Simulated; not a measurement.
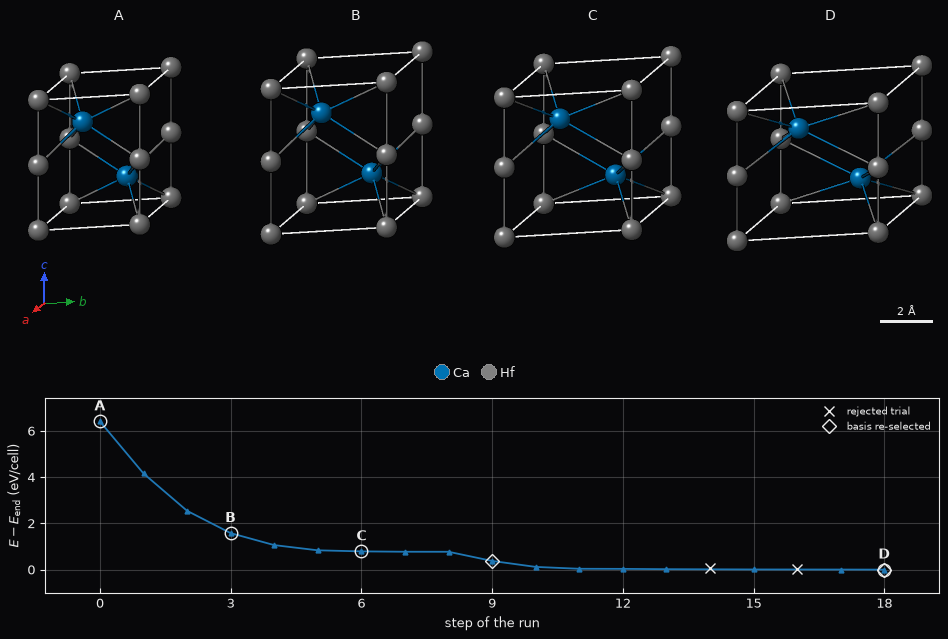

Frames of a relaxation of crystalline CaHf (a generated structure, set up in P6_3/mmc) (coarse preliminary run), marked on the history of the run. Style: ball-and-stick. Shown: the cell of the calculation, slightly off an axis.

Theory: DFT PBE, scalar-relativistic, plane waves, PAW. Settings: plane-wave cutoff 420 eV; k-point mesh 6 × 6 × 4; occupations gaussian; smearing width 0.1 eV; no spin polarisation; cell and atoms relaxed; force threshold 0.04 eV/Å; at most 70 steps.

What happens along the run?

Over 14 accepted moves (18 points after the start) the energy falls by 6.408 eV per cell of the calculation. All forces vanish by symmetry, so only the cell relaxes. Pressure: 42.87 GPa at the start and 0.08 GPa at the end. The line search rejected the trial steps at points 14, 16 of the run, counted from 0. The SCF was repeated twice at an unchanged geometry on a basis and grid sized afresh for the cell, which shifted the energy by 0.397 eV per cell of the calculation at most. The atoms keep their places relative to the cell (all moves are under 0.005 Å). The drawn cell changes as follows: a = b 4.054 → 5.648 Å (+39.3 %), c 5.288 → 5.268 Å (−0.4 %); the volume changes by +93.4 %. Among the contacts that change: Ca–Hf 2.688 → 3.517 Å, Hf–Hf 2.644 → 2.634 Å. Bond angles that change, for instance: Hf–Ca–Hf 97.9° → 106.8°, Hf–Ca–Hf 128.4° → 124.8°. The space group stays P6_3/mmc (No. 194). Energy changes below include the shifts from bases selected anew. From step 0 to 3: volume +45.0 %, energy −4.830 eV per cell of the calculation. From step 3 to 6: volume +16.9 %, energy −0.790 eV per cell of the calculation. From step 6 to 18: volume +14.1 %, energy −0.789 eV per cell of the calculation.

```tsv
step	E − E(0), meV/atom	pressure, GPa	volume, Å³/atom	note
0	0.00	42.87	18.816	
1	-562.71	27.25	21.426	
2	-966.33	16.70	24.421	
3	-1207.50	9.20	27.286	
4	-1337.13	3.59	29.817	
5	-1393.36	-0.68	31.730	
6	-1404.90	-1.28	31.898	
7	-1408.79	0.37	31.159	
8	-1409.10	0.02	31.279	
9	-1508.28	4.58	31.279	same geometry, new basis
10	-1572.75	2.14	33.503	
11	-1592.90	0.30	35.617	
12	-1593.97	0.01	36.010	
13	-1597.35	-0.30	36.419	
14	-1585.06	0.08	37.111	rejected
15	-1600.28	-0.18	36.387	
16	-1596.93	0.40	36.326	rejected
17	-1601.18	0.04	36.384	
18	-1602.10	0.08	36.384	same geometry, new basis
```

Cost: the PBE cell relaxation behind this (4 atoms in its input) took 2.2 min of wall time on one thread of Arm Neoverse V1, with a peak memory of 0.44 GiB. Command: `dft run input.yaml --threads 1 --pin off --max-ram 2560MiB --backend cpu --events-out ev --progress --plain --runs-dir out`. The host was shared with other jobs. The program was a development build.
